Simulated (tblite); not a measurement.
# C$_{4}$H$_{7}$F$_{2}$O$_{2}$Si: geometry relaxation (part 1 of 2)

The run: geometry relaxation of C$_{4}$H$_{7}$F$_{2}$O$_{2}$Si, multiplicity 2. Method and program: GFN2-xTB geometry optimisation, gas phase (tblite 0.8.0).

It belongs to a series of runs on one base structure; here: H removed from Si.

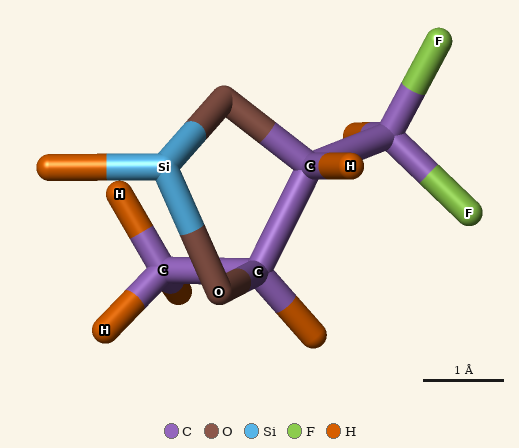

Figure 1. The starting structure (stick view, seen at a tilt).

Input file
```
{"job": {"kind": "relax", "xc": "GFN2-xTB", "basis": "xTB"}, "charge": 0, "multiplicity": 2}
C     -1.399000    -0.751700    -0.297800
C     -0.270000    -0.510600     0.635700
O     -0.777400     0.268400     1.678000
Si    -0.901800     1.810000     0.848100
O      0.063900     1.380700    -0.522300
C      0.802700     0.377000     0.081700
C      1.838400    -0.273800    -0.749900
F      2.471400    -1.226900     0.071900
F      2.836700     0.612500    -1.102500
H     -1.333300    -1.660100    -0.883600
H     -2.330800    -0.844600     0.321800
H     -1.602000     0.094300    -0.977400
H      0.120000    -1.464300     1.028900
H     -2.263700     2.140100     0.507700
H      1.303400     0.891200     0.959300
H      1.433800    -0.833400    -1.611000
```

The first line tells a small driver script what to run in tblite; the rest is the geometry in Å.

Hardware: 1 CPU thread, shared host.

Run as:
```bash
OMP_NUM_THREADS=1 python <driver script> task.json out
```

The program's output
```
step      E/eV     max force
  0    -855.95085    2.318
  1    -856.21452    1.381
  2    -856.32400    0.861
  3    -856.41221    1.118
  4    -856.52077    1.095
  5    -856.61015    0.840
  6    -856.66727    0.613
  7    -856.72401    0.810
  8    -856.76854    0.780
  9    -856.80636    0.465
 10    -856.83673    0.430
 11    -856.86423    0.570
 12    -856.89769    0.775
 13    -856.94073    0.818
 14    -856.99391    0.626
 15    -857.04531    0.728
 16    -857.09416    0.631
 17    -857.13304    0.497
 18    -857.15959    0.502
 19    -857.18244    0.342
 20    -857.19976    0.317
 21    -857.21317    0.283
 22    -857.22466    0.278
 23    -857.23326    0.242
 24    -857.23821    0.223
 25    -857.24248    0.190
 26    -857.24638    0.163
 27    -857.25168    0.152
 28    -857.25425    0.149
 29    -857.25762    0.144
 30    -857.25961    0.128
 31    -857.26170    0.108
 32    -857.26400    0.124
 33    -857.26691    0.145
 34    -857.26990    0.144
 35    -857.27267    0.117
 36    -857.27518    0.121
 37    -857.27765    0.122
 38    -857.28024    0.135
 39    -857.28337    0.177
 40    -857.28718    0.160
 41    -857.29180    0.162
 42    -857.29590    0.227
 43    -857.29972    0.154
 44    -857.30220    0.129
 45    -857.30502    0.098
 46    -857.30648    0.109
 47    -857.30853    0.098
 48    -857.30989    0.083
 49    -857.31092    0.082
 50    -857.31155    0.066
 51    -857.31207    0.056
 52    -857.31250    0.050
 53    -857.31283    0.039
 54    -857.31303    0.033
 55    -857.31318    0.038
 56    -857.31335    0.032
 57    -857.31357    0.039
 58    -857.31375    0.030
 59    -857.31385    0.023
 60    -857.31393    0.026
 61    -857.31403    0.026
 62    -857.31414    0.022
 63    -857.31421    0.019
 64    -857.31428    0.018
 65    -857.31433    0.015
 66    -857.31438    0.013
 67    -857.31441    0.013
 68    -857.31444    0.013
 69    -857.31448    0.013
 70    -857.31453    0.013
 71    -857.31458    0.017
 72    -857.31462    0.016
 73    -857.31466    0.014
 74    -857.31471    0.017
 75    -857.31477    0.017
 76    -857.31482    0.014
 77    -857.31485    0.012
 78    -857.31486    0.009
```

Trajectory as extended XYZ (Å, eV, eV/Å), 30 of the 79 frames kept, from step=0 to step=78
```
16
Properties=species:S:1:pos:R:3:forces:R:3 step=0 energy=-855.95085
C    -1.3990   -0.7517   -0.2978   -2.1390  -0.5480  -0.7040
C    -0.2700   -0.5106    0.6357    0.3010  -1.3810   1.2010
O    -0.7774    0.2684    1.6780   -0.3940   2.1130  -0.7490
Si   -0.9018    1.8100    0.8481    0.1260  -0.4690   0.5880
O     0.0639    1.3807   -0.5223   -0.6130   1.3920   0.8150
C     0.8027    0.3770    0.0817    0.6210   0.8820   0.6460
C     1.8384   -0.2738   -0.7499    1.5440  -0.6680   0.0890
F     2.4714   -1.2269    0.0719   -0.4720   0.8090  -0.8780
F     2.8367    0.6125   -1.1025   -0.9060  -0.9210   0.0120
H    -1.3333   -1.6601   -0.8836    0.2710  -0.1450  -0.1060
H    -2.3308   -0.8446    0.3218    0.7650  -0.0840  -0.4140
H    -1.6020    0.0943   -0.9774    0.3350  -0.5120   0.1900
H     0.1200   -1.4643    1.0289   -0.0380   0.2500   0.1610
H    -2.2637    2.1401    0.5077   -0.0260  -0.0490  -0.1940
H     1.3034    0.8912    0.9593    0.2440  -1.0110  -0.5730
H     1.4338   -0.8334   -1.6110    0.3810   0.3420  -0.0860
16
Properties=species:S:1:pos:R:3:forces:R:3 step=3 energy=-856.41221
C    -1.4468   -0.7832   -0.3140    0.5650  -0.1480   0.1710
C    -0.2826   -0.5298    0.6596   -0.1040   0.2920  -0.1860
O    -0.7997    0.3630    1.6391   -0.1440  -0.5450   0.1290
Si   -0.9113    1.8140    0.8843   -0.2610   1.0750   0.1600
O     0.0492    1.4457   -0.4585    0.4000   0.1870   0.4420
C     0.8108    0.3948    0.0877   -0.3580  -0.1810  -0.0700
C     1.8639   -0.2921   -0.7497   -0.5830   0.2860  -0.2160
F     2.4639   -1.2058    0.0399    0.1790  -0.2920   0.1240
F     2.8146    0.5772   -1.1158    0.2870   0.1150  -0.2950
H    -1.3201   -1.6802   -0.8976    0.0750  -0.2640  -0.1100
H    -2.3203   -0.8569    0.3131   -0.3450  -0.2580   0.0420
H    -1.5843    0.0696   -0.9744    0.0930  -0.1680  -0.0880
H     0.1225   -1.4669    1.0578   -0.1840   0.3330   0.3700
H    -2.2606    2.1361    0.4939   -0.0960   0.0270  -0.2260
H     1.3342    0.8366    0.9436    0.4080  -0.4370   0.1040
H     1.4589   -0.8129   -1.6201    0.0670  -0.0190  -0.3510
16
Properties=species:S:1:pos:R:3:forces:R:3 step=5 energy=-856.61015
C    -1.4413   -0.8233   -0.3137    0.1190   0.0640   0.0610
C    -0.3056   -0.5167    0.6637    0.1450   0.1710   0.1280
O    -0.8335    0.4057    1.6146   -0.2430  -0.7120   0.3740
Si   -0.9369    1.8974    0.9322    0.2600   0.0890   0.0390
O     0.0710    1.5187   -0.3647    0.5490  -0.0620  -0.0550
C     0.7919    0.3951    0.0871    0.1640   0.0910   0.3240
C     1.8400   -0.2870   -0.7676    0.0470   0.0960  -0.3150
F     2.4688   -1.2082    0.0188   -0.2750   0.0250  -0.0740
F     2.8177    0.5561   -1.1516    0.0100   0.2620  -0.0440
H    -1.3021   -1.7190   -0.9174    0.0760   0.0250   0.2580
H    -2.3384   -0.8903    0.3069    0.0600  -0.2720  -0.2840
H    -1.5610    0.0327   -0.9790   -0.0200  -0.1700  -0.0560
H     0.1101   -1.4431    1.1157   -0.3220   0.6990   0.1370
H    -2.2686    2.1360    0.4615   -0.3210   0.1770  -0.2660
H     1.3946    0.7515    0.9395    0.0130  -0.2510   0.1470
H     1.4858   -0.7966   -1.6576   -0.2610  -0.2330  -0.3730
16
Properties=species:S:1:pos:R:3:forces:R:3 step=8 energy=-856.76854
C    -1.4237   -0.8507   -0.3102   -0.0450   0.0920  -0.0910
C    -0.3214   -0.4816    0.6796   -0.1230   0.0330   0.0500
O    -0.8935    0.4000    1.6242   -0.0840   0.4640  -0.1150
Si   -0.9418    1.9452    0.9714   -0.1280  -0.7220  -0.2650
O     0.1470    1.5793   -0.2779    0.0990   0.0210   0.1310
C     0.8020    0.4014    0.1108    0.1820   0.0010   0.0130
C     1.8213   -0.2759   -0.8161   -0.0190  -0.0390   0.0090
F     2.4382   -1.2050   -0.0174   -0.1960  -0.0030  -0.3140
F     2.8135    0.5651   -1.1869   -0.2700   0.0740   0.0130
H    -1.2718   -1.7512   -0.9016    0.2760  -0.0090   0.2530
H    -2.3448   -0.9511    0.2692    0.1300  -0.1100  -0.1400
H    -1.5450   -0.0159   -0.9929   -0.0960   0.0480  -0.1570
H     0.0708   -1.3577    1.1884    0.0680  -0.0980   0.2160
H    -2.2894    2.1547    0.4096    0.4090   0.0860   0.0340
H     1.4513    0.6528    0.9607    0.0080   0.0240   0.2400
H     1.4797   -0.8005   -1.7222   -0.2110   0.1390   0.1230
16
Properties=species:S:1:pos:R:3:forces:R:3 step=11 energy=-856.86423
C    -1.4080   -0.8571   -0.3168    0.1360  -0.0550  -0.0100
C    -0.3387   -0.4579    0.6986    0.0700  -0.1390   0.0330
O    -0.9427    0.4230    1.6231    0.1000  -0.1830  -0.0820
Si   -0.9574    1.9200    0.9623    0.0700   0.5570  -0.0990
O     0.2197    1.6170   -0.2071   -0.0400  -0.0990   0.0250
C     0.8238    0.4046    0.1397   -0.1840  -0.0970   0.1740
C     1.7961   -0.2655   -0.8473   -0.2430   0.0750   0.2170
F     2.3980   -1.2151   -0.0804    0.1810  -0.3020  -0.1650
F     2.7781    0.5861   -1.2121   -0.1570   0.0060  -0.0430
H    -1.2091   -1.7753   -0.8575    0.3440  -0.0390  -0.0020
H    -2.3372   -1.0079    0.2261   -0.0390   0.0580   0.0580
H    -1.5471   -0.0444   -1.0248   -0.0090  -0.0140  -0.0750
H     0.0461   -1.3033    1.2646    0.0170  -0.2290   0.0020
H    -2.2582    2.1817    0.3709    0.0740   0.0790  -0.1740
H     1.4890    0.5869    1.0039   -0.0520   0.0650  -0.0190
H     1.4401   -0.7838   -1.7546   -0.2700   0.3180   0.1590
16
Properties=species:S:1:pos:R:3:forces:R:3 step=13 energy=-856.94073
C    -1.3862   -0.8678   -0.3264    0.0930  -0.2160   0.0820
C    -0.3490   -0.4545    0.7204    0.0850  -0.0190   0.1060
O    -0.9745    0.4436    1.6075   -0.0500  -0.2360   0.1250
Si   -0.9638    1.9356    0.9421    0.4750   0.5660   0.3520
O     0.2732    1.6392   -0.1432   -0.0110  -0.2300  -0.1510
C     0.8283    0.3982    0.1816    0.0020  -0.0950   0.2040
C     1.7537   -0.2530   -0.8481    0.0940  -0.1040   0.0900
F     2.3795   -1.2526   -0.1579    0.0910  -0.0530  -0.1240
F     2.7246    0.6027   -1.2357   -0.0770   0.0080   0.0820
H    -1.1157   -1.7987   -0.8176    0.1580   0.1000  -0.1380
H    -2.3299   -1.0491    0.1940    0.1240   0.0900  -0.0220
H    -1.5505   -0.0690   -1.0607    0.1990  -0.2740   0.1940
H     0.0306   -1.2887    1.3300   -0.1780   0.0080  -0.3120
H    -2.2165    2.2138    0.3213   -0.4180   0.1600  -0.4420
H     1.5138    0.5408    1.0409   -0.1220   0.0690  -0.0600
H     1.3748   -0.7317   -1.7597   -0.4660   0.2270   0.0150
16
Properties=species:S:1:pos:R:3:forces:R:3 step=16 energy=-857.09416
C    -1.3221   -0.9162   -0.3328    0.1000  -0.0630   0.1920
C    -0.3684   -0.4438    0.7749   -0.1530   0.2390  -0.0090
O    -1.0452    0.4822    1.5849   -0.1560   0.3690   0.0480
Si   -0.9337    2.0123    0.9363   -0.1150  -0.3770   0.0880
O     0.3724    1.6450   -0.0351   -0.1770  -0.0590  -0.0990
C     0.8431    0.3684    0.2818    0.1560  -0.0350  -0.1950
C     1.6765   -0.2470   -0.8396    0.0850  -0.1200  -0.2620
F     2.3502   -1.3298   -0.3390   -0.1750   0.3410  -0.1180
F     2.6043    0.6380   -1.2654    0.1510  -0.0620   0.1890
H    -0.9056   -1.8280   -0.7557   -0.2250   0.0820  -0.2260
H    -2.2924   -1.1218    0.1283    0.2350  -0.1690  -0.0010
H    -1.5236   -0.1554   -1.1037    0.4860  -0.2520   0.3140
H    -0.0230   -1.2711    1.4161   -0.2440   0.0880  -0.2430
H    -2.1541    2.2979    0.1719    0.3050   0.0030  -0.0030
H     1.5466    0.4666    1.1179    0.0640   0.0000   0.1660
H     1.1674   -0.5883   -1.7524   -0.3360   0.0160   0.1590
16
Properties=species:S:1:pos:R:3:forces:R:3 step=19 energy=-857.18244
C    -1.2745   -0.9486   -0.3150    0.0270  -0.0090  -0.0520
C    -0.3868   -0.4178    0.8036    0.0510  -0.1010   0.0010
O    -1.0926    0.5198    1.5813    0.0600  -0.1620  -0.0960
Si   -0.9250    2.0264    0.9371   -0.1080   0.0400  -0.1960
O     0.4034    1.6364    0.0014   -0.0970   0.0730   0.0160
C     0.8597    0.3539    0.3207   -0.1590   0.1310   0.0220
C     1.6369   -0.2439   -0.8557   -0.1830   0.2300   0.1250
F     2.3194   -1.3420   -0.4435   -0.1470   0.0040  -0.0770
F     2.5623    0.6500   -1.2622    0.0930  -0.0790  -0.0780
H    -0.8221   -1.8352   -0.7487   -0.1080  -0.0830  -0.0100
H    -2.2504   -1.1807    0.0994    0.0130  -0.2260   0.1250
H    -1.4538   -0.2182   -1.0958    0.2140   0.2400  -0.0700
H    -0.0800   -1.2524    1.4349   -0.0390  -0.0360   0.2330
H    -2.0899    2.3431    0.0934    0.3330  -0.0200   0.0770
H     1.5643    0.4313    1.1681   -0.0230  -0.0260  -0.1520
H     1.0213   -0.5131   -1.7305    0.0750   0.0220   0.1290
16
Properties=species:S:1:pos:R:3:forces:R:3 step=22 energy=-857.22466
C    -1.2406   -0.9770   -0.3136   -0.0020  -0.0350  -0.0310
C    -0.3990   -0.4122    0.8277    0.0460  -0.1510  -0.0180
O    -1.1327    0.5364    1.5610   -0.0250  -0.1410  -0.0970
Si   -0.9298    2.0412    0.9264    0.1410   0.0170   0.2020
O     0.4327    1.6558    0.0568    0.0450  -0.0810   0.0550
C     0.8582    0.3590    0.3559    0.0290  -0.0630  -0.0350
C     1.5872   -0.2161   -0.8599    0.0880  -0.0390  -0.0080
F     2.2667   -1.3502   -0.5368   -0.2580   0.0360   0.0960
F     2.5327    0.6511   -1.2798   -0.0540   0.0320  -0.0320
H    -0.7620   -1.8593   -0.7343   -0.0340   0.0000   0.0460
H    -2.2174   -1.2593    0.0817    0.1170   0.0360  -0.0430
H    -1.3845   -0.2417   -1.1049   -0.0130   0.0400   0.1060
H    -0.1257   -1.2295    1.5015    0.0450   0.0480   0.0930
H    -2.0104    2.3796    0.0305   -0.0970   0.0880  -0.2050
H     1.5856    0.3830    1.1882   -0.0890   0.1050  -0.1520
H     0.9314   -0.4517   -1.7118    0.0600   0.1080   0.0230
16
Properties=species:S:1:pos:R:3:forces:R:3 step=24 energy=-857.23821
C    -1.2213   -0.9938   -0.3158    0.0800  -0.0790   0.0760
C    -0.4023   -0.4187    0.8390   -0.0110   0.0180  -0.0210
O    -1.1562    0.5357    1.5433   -0.0420   0.0650  -0.1050
Si   -0.9244    2.0530    0.9333   -0.0770  -0.1400   0.0070
O     0.4540    1.6619    0.0924   -0.0400  -0.0720   0.0900
C     0.8580    0.3557    0.3730    0.0710  -0.0710  -0.1120
C     1.5642   -0.2034   -0.8619    0.0140  -0.0820  -0.1110
F     2.2242   -1.3574   -0.5797   -0.1750   0.0130   0.1370
F     2.5114    0.6555   -1.2929   -0.0140   0.0400   0.0400
H    -0.7273   -1.8741   -0.7220   -0.0050   0.0210  -0.0080
H    -2.1950   -1.2971    0.0686    0.0550   0.1050  -0.0630
H    -1.3535   -0.2517   -1.1050   -0.0710  -0.0570   0.1450
H    -0.1445   -1.2155    1.5455    0.0680   0.0370  -0.0510
H    -1.9752    2.4054   -0.0170    0.1050   0.0230   0.0110
H     1.5929    0.3636    1.1910    0.0120   0.0810  -0.0020
H     0.8876   -0.4102   -1.7030    0.0310   0.1000  -0.0320
16
Properties=species:S:1:pos:R:3:forces:R:3 step=27 energy=-857.25168
C    -1.2041   -1.0074   -0.3108   -0.0020  -0.0440   0.0170
C    -0.4001   -0.4225    0.8427    0.0160   0.0010   0.0300
O    -1.1738    0.5319    1.5256   -0.0230  -0.0990   0.0010
Si   -0.9293    2.0457    0.9378   -0.0420   0.0550  -0.0920
O     0.4592    1.6597    0.1130   -0.0460   0.0200   0.0000
C     0.8613    0.3501    0.3732   -0.0300   0.1240   0.0820
C     1.5533   -0.1996   -0.8715   -0.0720   0.0300   0.0680
F     2.1825   -1.3661   -0.5814   -0.0390   0.0080  -0.0200
F     2.5029    0.6610   -1.2948    0.0510  -0.0960   0.0540
H    -0.7106   -1.8839   -0.7197    0.0390  -0.0090  -0.0310
H    -2.1811   -1.3053    0.0580   -0.0470   0.0040   0.0500
H    -1.3455   -0.2585   -1.0877   -0.0210  -0.0120   0.0020
H    -0.1433   -1.2050    1.5642    0.0690   0.0000  -0.0550
H    -1.9457    2.4223   -0.0409    0.0860   0.0150   0.0300
H     1.5987    0.3653    1.1903    0.0290  -0.0240  -0.0570
H     0.8682   -0.3789   -1.7093    0.0320   0.0280  -0.0790
16
Properties=species:S:1:pos:R:3:forces:R:3 step=30 energy=-857.25961
C    -1.1876   -1.0289   -0.3046   -0.0430   0.0250  -0.0130
C    -0.3990   -0.4247    0.8506   -0.0050  -0.0010  -0.0140
O    -1.1997    0.5249    1.5054   -0.0070  -0.0120   0.0430
Si   -0.9407    2.0467    0.9396    0.0150  -0.0300   0.0660
O     0.4615    1.6699    0.1418    0.0290   0.0340  -0.0220
C     0.8587    0.3593    0.3825   -0.0080   0.0000  -0.0040
C     1.5304   -0.1886   -0.8751    0.0030   0.0070   0.0040
F     2.1328   -1.3725   -0.5932   -0.0520   0.0170  -0.0550
F     2.5022    0.6509   -1.2925    0.0620  -0.0720   0.0860
H    -0.6883   -1.8995   -0.7230    0.0110   0.0410   0.0410
H    -2.1708   -1.3232    0.0545    0.0270  -0.0450   0.0610
H    -1.3306   -0.2702   -1.0714   -0.0270  -0.0360  -0.0660
H    -0.1372   -1.1927    1.5850    0.0590  -0.0110  -0.0460
H    -1.9040    2.4439   -0.0692   -0.0740   0.0610  -0.0750
H     1.6141    0.3547    1.1829   -0.0050   0.0040  -0.0240
H     0.8507   -0.3409   -1.7247    0.0140   0.0180   0.0190
16
Properties=species:S:1:pos:R:3:forces:R:3 step=32 energy=-857.26400
C    -1.1865   -1.0345   -0.3023   -0.0020   0.0400  -0.0130
C    -0.3972   -0.4263    0.8509   -0.0130   0.0340  -0.0470
O    -1.2079    0.5169    1.5019    0.0320   0.0760   0.0430
Si   -0.9468    2.0434    0.9432   -0.0540  -0.0320   0.0320
O     0.4583    1.6756    0.1458   -0.0080   0.0370   0.0180
C     0.8551    0.3667    0.3839    0.0060  -0.0760  -0.0980
C     1.5222   -0.1832   -0.8733    0.0570  -0.0290  -0.0770
F     2.1094   -1.3738   -0.5948   -0.0520  -0.0880  -0.0110
F     2.5137    0.6366   -1.2796    0.0740   0.0270   0.0600
H    -0.6833   -1.9009   -0.7243   -0.0090   0.0220   0.0530
H    -2.1678   -1.3287    0.0634    0.0480  -0.0580   0.0320
H    -1.3313   -0.2757   -1.0686   -0.0470  -0.0330  -0.0650
H    -0.1229   -1.1923    1.5815    0.0260  -0.0230  -0.0090
H    -1.8938    2.4557   -0.0805   -0.0400   0.0290  -0.0110
H     1.6189    0.3560    1.1736    0.0010   0.0270   0.0560
H     0.8522   -0.3264   -1.7323   -0.0190   0.0470   0.0390
16
Properties=species:S:1:pos:R:3:forces:R:3 step=35 energy=-857.27267
C    -1.1887   -1.0339   -0.3007    0.0270  -0.0210   0.0020
C    -0.3929   -0.4250    0.8453    0.0240   0.0200   0.0000
O    -1.2089    0.5075    1.5088    0.1070   0.0350   0.0020
Si   -0.9633    2.0337    0.9458   -0.0430   0.0870  -0.0660
O     0.4483    1.6830    0.1443   -0.0610  -0.0290   0.0220
C     0.8516    0.3735    0.3769    0.0290   0.0430   0.0070
C     1.5205   -0.1810   -0.8750    0.0640  -0.0110   0.0070
F     2.0668   -1.3921   -0.5992   -0.0630  -0.0900  -0.0240
F     2.5466    0.6136   -1.2414    0.0430   0.0130  -0.0380
H    -0.6743   -1.8948   -0.7160   -0.0210  -0.0550  -0.0070
H    -2.1579   -1.3401    0.0866    0.0240  -0.0540  -0.0280
H    -1.3511   -0.2892   -1.0780   -0.0410  -0.0080   0.0110
H    -0.0897   -1.1987    1.5597   -0.0970   0.0400   0.0060
H    -1.8881    2.4789   -0.0943    0.0220  -0.0580   0.0940
H     1.6199    0.3698    1.1655   -0.0530   0.0080   0.0250
H     0.8537   -0.2963   -1.7399    0.0400   0.0790  -0.0130
16
Properties=species:S:1:pos:R:3:forces:R:3 step=38 energy=-857.28024
C    -1.1792   -1.0440   -0.2990   -0.0060  -0.0440   0.0130
C    -0.3896   -0.4201    0.8442    0.0000  -0.0090   0.0050
O    -1.2059    0.5119    1.5080   -0.0130  -0.0080  -0.0110
Si   -0.9791    2.0401    0.9454    0.1330  -0.0210   0.0120
O     0.4426    1.6913    0.1604    0.0660  -0.0140  -0.0900
C     0.8533    0.3812    0.3769    0.0030   0.0230   0.0620
C     1.5189   -0.1753   -0.8795   -0.0480   0.0460   0.0620
F     2.0102   -1.4176   -0.6233   -0.0370   0.1090  -0.0560
F     2.5711    0.5974   -1.2241    0.0020  -0.1310  -0.0110
H    -0.6590   -1.9047   -0.7082    0.0320  -0.0090  -0.0250
H    -2.1386   -1.3731    0.0939   -0.0110   0.0080  -0.0240
H    -1.3579   -0.3076   -1.0820   -0.0360  -0.0390   0.0520
H    -0.0894   -1.1901    1.5631   -0.0670   0.0290   0.0110
H    -1.8704    2.4964   -0.1095   -0.0810  -0.0360   0.0160
H     1.6193    0.3707    1.1674   -0.0270   0.0240   0.0110
H     0.8462   -0.2473   -1.7452    0.0910   0.0710  -0.0280
```

The GFN2-xTB geometry optimisation behind this (16 atoms in its input) took 0.63 s (wall time) on one thread of AMD EPYC 7R43, with a peak memory of 0.18 GiB. The machine was shared with other jobs, which can slow a run.
